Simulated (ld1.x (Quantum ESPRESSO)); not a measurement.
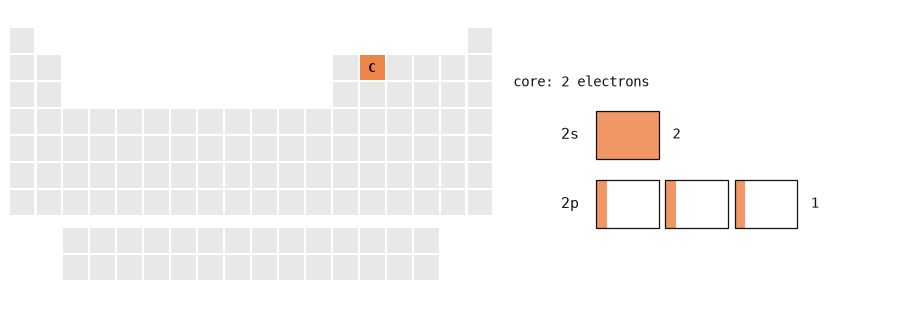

Fig. 1: Left, the place of carbon in the periodic table; right, the valence shells of the reference configuration: a box for each of the 2l + 1 orbitals, shaded by the share of the shell that is filled, with the electron count at the right. The shells are those of the unaltered input.

**Pseudopotential generation for C**

- system: carbon (C, Z = 6), core [He], reference valence 2s2 2p1 (an ion of charge +1), valence charge 4. (This line and the method describe the unaltered input from which the odd one was made.)
- method: PAW potential, BP86, scalar-relativistic, made with ld1.x (Quantum ESPRESSO) 7.5

### Input file
```
 &input
   title='C', zed=6., rel=1, dft='BP', iswitch=3, isic=1,
   config='[He] 2s2 2p1 3d-2',
   nld=3, rlderiv=2.45, eminld=-4.0, emaxld=5.0, deld=0.02
 /
 &inputp
   pseudotype=3, lpaw=.true., tm=.true., lloc=-1, rcloc=1.10,
   nlcc=.true., new_core_ps=.true.,
   which_augfun='BESSEL', rmatch_augfun=0.75,
   file_pseudopw='C.UPF', file_wfcaegen='ae.wfc', file_wfcncgen='nc.wfc', file_beta='beta', file_chi='chi', file_wfcusgen='us.wfc'
 /
5
2S  1  0   2.00   0.00  0.95  1.15  0.0
2S  1  0   0.00   1.05  0.95  1.15  0.0
2P  2  1   1.00   0.00  1.70  2.00  0.0
2P  2  1   0.00   0.10  1.70  2.00  0.0
3D  3  2  -2.00   0.40  1.95  2.25  0.0
 &test
   configts(1)='2s2 2p1'
 /
```

Hardware: 1 CPU thread, shared host.

Launched with:
```bash
ld1.x < C.in > C.out
```

### The program's output
```
     Program LD1 v.7.5

 %%%%%%%%%%%%%%%%%%%%%%%%%%%%%%%%%%%%%%%%%%%%%%%%%%%%%%%%%%%%%%%%%%%%%%%%%%%%%%
     Error in routine ld1_readin (1):
     SIC available with all-electron only
 %%%%%%%%%%%%%%%%%%%%%%%%%%%%%%%%%%%%%%%%%%%%%%%%%%%%%%%%%%%%%%%%%%%%%%%%%%%%%%

     stopping ...
```

### Outcome

```
quantity                   value
 outcome  refused by the program
```

### Diagnosis

This input holds a deliberate fault: self-interaction correction asked for in a generation. The generator stopped with the message “ld1_readin: SIC available with all-electron only”.

The run behind this lasted 0.6 s of wall time on one thread (processor not recorded).
